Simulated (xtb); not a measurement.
# GaCl2F (SMILES [F][Ga]([Cl])[Cl]): GFN2-xTB

Aim: the solvation energy at fixed shape (GBSA, cs2) of GaCl2F at GFN2-xTB, from 2 runs. 

The results are computed with xtb 6.7.1.

### Step 1. The structure to begin with

The species is GaCl2F (4 atoms), meant as a singlet with charge 0. SMILES: `[F][Ga]([Cl])[Cl]`. The shape comes from GFN2-xTB, which is rough for such elements, and wasn't checked as a minimum.

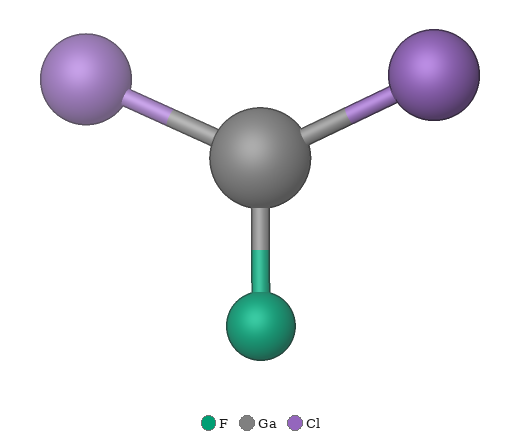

The structure, seen from a chosen angle (fluorine teal, gallium grey, chlorine purple).

### Step 2. A single-point energy at GFN2-xTB

coord

```
$coord
     -0.398429856116      1.161520162501      3.075945007576  f
      0.003118048106     -0.011206075919     -0.026815213708  ga
      2.825726371414     -2.715328571214     -0.381441218256  cl
     -2.430433460665      1.565014484631     -2.667688575612  cl
$end
```

The run is started by

```sh
$ xtb --gfn 2 -- coord | tee run.log
```

The log of the run:

```text
* xtb version 6.7.1
[...]
          :  # basis functions                  34          :
[...]
          :  # electrons                        24          :
[...]
          :  Hamiltonian                  GFN2-xTB          :
[...]
          :  net charge                          0          :
          :  unpaired electrons                  0          :
[...]
   *** convergence criteria satisfied after 11 iterations ***
[...]
         ::                     SUMMARY                     ::
         :::::::::::::::::::::::::::::::::::::::::::::::::::::
         :: total energy             -15.214673416905 Eh    ::
         :: gradient norm              0.000512522607 Eh/a0 ::
         :: HOMO-LUMO gap              3.986327213092 eV    ::
         ::.................................................::
         :: SCC energy               -15.226328070853 Eh    ::
         :: -> isotropic ES            0.030255426652 Eh    ::
         :: -> anisotropic ES         -0.000350290512 Eh    ::
         :: -> anisotropic XC         -0.000906230948 Eh    ::
         :: -> dispersion             -0.002777556161 Eh    ::
         :: repulsion energy           0.011654653947 Eh    ::
         :: add. restraining           0.000000000000 Eh    ::
         :: total charge               0.000000000000 e     ::
         :::::::::::::::::::::::::::::::::::::::::::::::::::::
[...]
        12        2.0000           -0.4758778             -12.9493 (HOMO)
        13                         -0.3293829              -8.9630 (LUMO)
[...]
     #   Z          covCN         q      C6AA      α(0)
     1   9 f        0.692    -0.213    11.387     3.984
     2  31 ga       2.279     0.097   216.284    32.981
     3  17 cl       0.793     0.058    97.354    15.094
     4  17 cl       0.793     0.058    97.342    15.093
[...]
     #   Z sym  total        # sym  WBO       # sym  WBO       # sym  WBO
 ---------------------------------------------------------------------------
     1   9 f    1.353 --     2 ga   1.144     3 cl   0.105     4 cl   0.105
     2  31 ga   3.808 --     4 cl   1.333     3 cl   1.332     1 f    1.144
     3  17 cl   1.655 --     2 ga   1.332     4 cl   0.218     1 f    0.105
     4  17 cl   1.655 --     2 ga   1.333     3 cl   0.218     1 f    0.105
 ---------------------------------------------------------------------------
[...]
molecular dipole:
                 x           y           z       tot (Debye)
 q only:        0.107      -0.315      -0.836
   full:        0.105      -0.307      -0.811       2.219
molecular quadrupole (traceless):
[...]
          | TOTAL ENERGY              -15.214673416905 Eh   |
          | GRADIENT NORM               0.000512522607 Eh/α |
          | HOMO-LUMO GAP               3.986327213092 eV   |
           -------------------------------------------------
[...]
```

Standard error:

```text
normal termination of xtb
```

Wall time 0.042 s (1 thread of Intel Xeon Platinum 8259CL at 2.50GHz (Skylake/Cascade Lake), shared host).

### Step 3. The energy at GFN2-xTB (GBSA cs2)

xcontrol

```
$chrg 0
$spin 0
$end
```

mol.coord

```
$coord
     -0.398429856116      1.161520162501      3.075945007576  f
      0.003118048106     -0.011206075919     -0.026815213708  ga
      2.825726371414     -2.715328571214     -0.381441218256  cl
     -2.430433460665      1.565014484631     -2.667688575612  cl
$end
```

The run is started by

```sh
$ xtb mol.coord --gbsa cs2 -I xcontrol | tee out.txt
```

The log of the run:

```text
* xtb version 6.7.1
[...]
      * Solvation model:               GBSA
        Solvent                        cs2
[...]
        Solvent mass                       7.6140E+01 g/mol
[...]
          :  # basis functions                  34          :
[...]
          :  # electrons                        24          :
[...]
          :  Hamiltonian                  GFN2-xTB          :
[...]
          :  net charge                          0          :
          :  unpaired electrons                  0          :
[...]
   *** convergence criteria satisfied after 13 iterations ***
[...]
         ::                     SUMMARY                     ::
         :::::::::::::::::::::::::::::::::::::::::::::::::::::
         :: total energy             -15.222883217234 Eh    ::
         :: total w/o Gsasa/hb       -15.216485796597 Eh    ::
         :: gradient norm              0.004150367067 Eh/a0 ::
         :: HOMO-LUMO gap              3.956940572244 eV    ::
         ::.................................................::
         :: SCC energy               -15.234537871181 Eh    ::
         :: -> isotropic ES            0.032700571688 Eh    ::
         :: -> anisotropic ES         -0.000825946099 Eh    ::
         :: -> anisotropic XC         -0.000885954820 Eh    ::
         :: -> dispersion             -0.002782099592 Eh    ::
         :: -> Gsolv                  -0.008487488872 Eh    ::
         ::    -> Gelec               -0.002090068236 Eh    ::
         ::    -> Gsasa               -0.010876592052 Eh    ::
         ::    -> Ghb                  0.000000000000 Eh    ::
         ::    -> Gshift               0.004479171415 Eh    ::
[...]
        12        2.0000           -0.4749369             -12.9237 (HOMO)
        13                         -0.3295220              -8.9668 (LUMO)
[...]
     #   Z          covCN         q      C6AA      α(0)
     1   9 f        0.692    -0.241    11.678     4.035
     2  31 ga       2.279     0.094   216.372    32.987
     3  17 cl       0.793     0.073    96.902    15.059
     4  17 cl       0.793     0.074    96.889    15.058
[...]
     #   Z sym  total        # sym  WBO       # sym  WBO       # sym  WBO
 ---------------------------------------------------------------------------
     1   9 f    1.314 --     2 ga   1.114
     2  31 ga   3.810 --     4 cl   1.348     3 cl   1.347     1 f    1.114
     3  17 cl   1.672 --     2 ga   1.347     4 cl   0.224
     4  17 cl   1.673 --     2 ga   1.348     3 cl   0.224
 ---------------------------------------------------------------------------
[...]
molecular dipole:
                 x           y           z       tot (Debye)
 q only:        0.124      -0.364      -0.967
   full:        0.113      -0.331      -0.874       2.393
molecular quadrupole (traceless):
[...]
          | TOTAL ENERGY              -15.222883217234 Eh   |
          | GRADIENT NORM               0.004150367067 Eh/α |
          | HOMO-LUMO GAP               3.956940572244 eV   |
           -------------------------------------------------
[...]
```

Standard error:

```text
normal termination of xtb
```

Wall time 0.042 s (1 thread of Intel Xeon Platinum 8259CL at 2.50GHz (Skylake/Cascade Lake), shared host).

### Step 4. Summary of results

Level: GFN2-xTB.

```
                                        quantity         value
                         gas phase: total energy  -15.21467 Eh
                        gas phase: dipole moment        2.22 D
                          gas phase: HOMO energy     -12.95 eV
                          gas phase: LUMO energy      -8.96 eV
                        gas phase: HOMO–LUMO gap       3.99 eV
                    gas phase: dispersion energy  -7.29 kJ/mol
       gas phase: mean polarisability (D4 model)    67.2 bohr³
                         GBSA, cs2: total energy  -15.22288 Eh
                        GBSA, cs2: dipole moment        2.39 D
                          GBSA, cs2: HOMO energy     -12.92 eV
                          GBSA, cs2: LUMO energy      -8.97 eV
                        GBSA, cs2: HOMO–LUMO gap       3.96 eV
                    GBSA, cs2: dispersion energy  -7.30 kJ/mol
           GBSA, cs2: solvent term in the energy  -22.3 kJ/mol
       GBSA, cs2: mean polarisability (D4 model)    67.1 bohr³
energy change from gas to solvent at fixed shape     -0.223 eV
```

**Reading.** The solvent model (GBSA, cs2) lowers the energy by 0.22 eV (−5.2 kcal/mol) at the same shape. Mulliken charges (GBSA, cs2) run from -0.24 on F1 to +0.09 on Ga2.
